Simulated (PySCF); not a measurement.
# NMR shielding calculation, with input and output: C6H7N

C6H7N (4-methylpyridine), SMILES Cc1ccncc1, computed with GIAO PBE/pcSseg-1 NMR shielding, non-relativistic, gas phase (PySCF 2.14.0).

The geometry comes from this level: GFN2-xTB, MD frame at 2400 fs, 350 K. Figures and captions count atoms from 1; the log counts them from 0 in places.

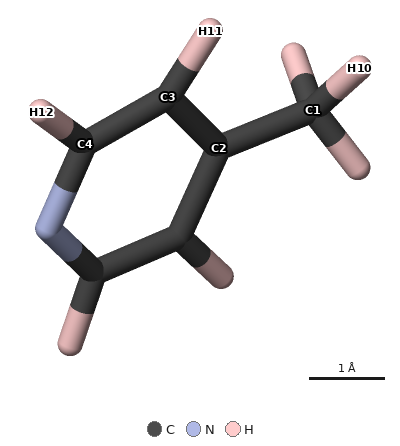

Figure 1. The structure as given in the input (stick view, seen at a tilt; atoms are numbered from 1 in the order of the input). Bond lengths as drawn: C–C 1.39 to 1.51 Å, C–H 1.04 to 1.14 Å and C–N 1.31 to 1.32 Å.

### Summary

| quantity | value |
| --- | --- |
| outcome | converged |
| total energy | −287.182022 hartree |
| HOMO | −5.79 eV |
| LUMO | −1.62 eV |
| dipole moment | 2.77 D |
| isotropic shielding, C | 21.5 to 161.3 ppm |
| isotropic shielding, N | −65.6 ppm |
| isotropic shielding, H | 22.0 to 30.7 ppm |
| hardware | 1 CPU thread, shared host |
| wall time | 23 s |
| peak memory | 0.52 GiB |

### Input file
```
{"job": {"kind": "nmr", "xc": "PBE", "basis": "pcSseg-1", "pop": false}, "charge": 0, "multiplicity": 1}
C     -1.956428    -0.557977     2.065720
C     -2.476060    -1.914300     1.666868
C     -2.090845    -3.134573     2.315595
C     -2.574375    -4.348401     1.780041
N     -3.421098    -4.410929     0.788608
C     -3.787082    -3.270997     0.228659
C     -3.402816    -1.968014     0.627039
H     -2.536786    -0.181474     2.908145
H     -1.913553     0.094342     1.259645
H     -0.963601    -0.579678     2.455241
H     -1.250853    -3.018118     3.058089
H     -2.302113    -5.377826     2.189055
H     -4.467098    -3.224277    -0.611727
H     -3.622511    -1.043898     0.110247
```

The first line tells a small driver script what to run in PySCF; the rest is the geometry in Å.

Launch command:
```bash
OMP_NUM_THREADS=1 python <driver script> task.json out
```

### What the program printed
```
coarse grid: 11920 points
cycle   1  E = -287.0558269308  dE =  8.337e-01  |g| = 5.059e-01  |ddm| = 3.586e+00
cycle   2  E = -286.9900775447  dE =  6.575e-02  |g| = 7.201e-01  |ddm| = 1.428e+00
cycle   3  E = -287.1225194834  dE = -1.324e-01  |g| = 1.367e-01  |ddm| = 9.104e-01
cycle   4  E = -287.1259930204  dE = -3.474e-03  |g| = 4.849e-02  |ddm| = 1.419e-01
cycle   5  E = -287.1264388827  dE = -4.459e-04  |g| = 2.024e-02  |ddm| = 7.716e-02
cycle   6  E = -287.1265500072  dE = -1.111e-04  |g| = 6.434e-03  |ddm| = 2.550e-02
cycle   7  E = -287.1265608665  dE = -1.086e-05  |g| = 9.660e-04  |ddm| = 5.343e-03
cycle   8  E = -287.1265610198  dE = -1.533e-07  |g| = 6.096e-04  |ddm| = 1.487e-03
final grid: 115848 points
cycle   9  E = -287.1819836910  dE = -3.423e-05  |g| = 1.199e-02  |ddm| = 4.729e-02
cycle  10  E = -287.1819453140  dE =  3.838e-05  |g| = 1.703e-02  |ddm| = 3.140e-02
cycle  11  E = -287.1820194300  dE = -7.412e-05  |g| = 3.011e-03  |ddm| = 1.990e-02
cycle  12  E = -287.1820218052  dE = -2.375e-06  |g| = 4.916e-04  |ddm| = 3.282e-03
cycle  13  E = -287.1820218495  dE = -4.430e-08  |g| = 2.763e-04  |ddm| = 6.846e-04
cycle  14  E = -287.1820218696  dE = -2.014e-08  |g| = 3.296e-05  |ddm| = 2.744e-04
cycle  15  E = -287.1820218698  dE = -2.176e-10  |g| = 1.755e-05  |ddm| = 4.880e-05
```

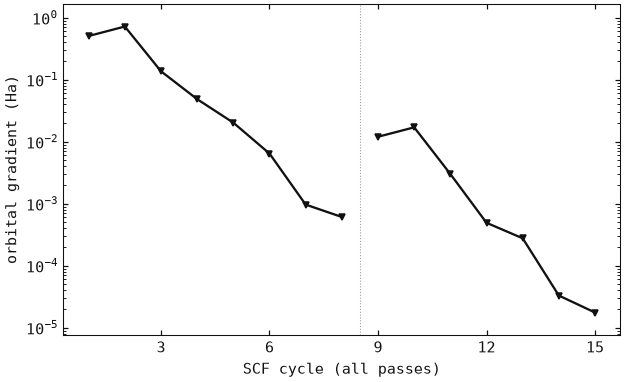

Figure 2. Convergence of the self-consistent field: orbital gradient against the SCF cycle. The dotted line marks the change from a coarse to the final integration grid. The first 8 cycles use a coarse grid, the final grid takes over at cycle 9, and the field converges after 15 cycles in all.

```
converged SCF energy = -287.1820218698

GIAO shielding tensors (ppm)
atom      isotropic    diamagn.    paramagn.     s11        s22        s33       span
  0 C      161.255     251.845     -90.590    136.583    154.432    192.750     56.168
  1 C       21.517     261.221    -239.704    -92.575    -12.290    169.415    261.990
  2 C       49.436     257.299    -207.863    -55.166     51.736    151.740    206.906
  3 C       28.525     250.580    -222.055    -65.335     21.049    129.862    195.197
  4 N      -65.573     335.938    -401.511   -354.426   -144.768    302.476    656.901
  5 C       29.508     254.495    -224.988    -74.253     20.093    142.682    216.935
  6 C       44.402     255.781    -211.379    -79.484     61.969    150.721    230.205
  7 H       28.940      28.969      -0.028     25.837     26.179     34.804      8.967
  8 H       30.665      37.213      -6.548     25.823     30.332     35.840     10.017
  9 H       30.103      35.822      -5.719     25.701     29.317     35.291      9.590
 10 H       23.621      32.138      -8.517     20.944     21.895     28.023      7.079
 11 H       21.999      24.107      -2.108     17.501     22.991     25.506      8.005
 12 H       22.921      27.965      -5.044     19.142     21.304     28.317      9.175
 13 H       23.830      34.336     -10.506     20.261     22.132     29.098      8.836
```

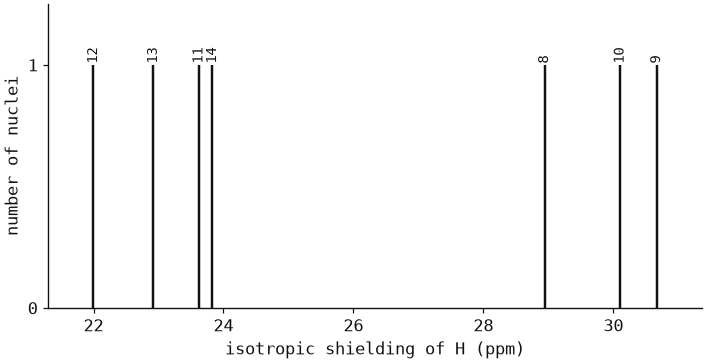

Figure 3. Isotropic shieldings of the hydrogen nuclei in this fixed geometry, labelled by atom number; shielding grows to the right, so chemical shift grows to the left. The least shielded is H12 (22.0 ppm), the most shielded H9 (30.7 ppm).

Hardware: one thread of Arm Neoverse V1. The machine was shared with other jobs.
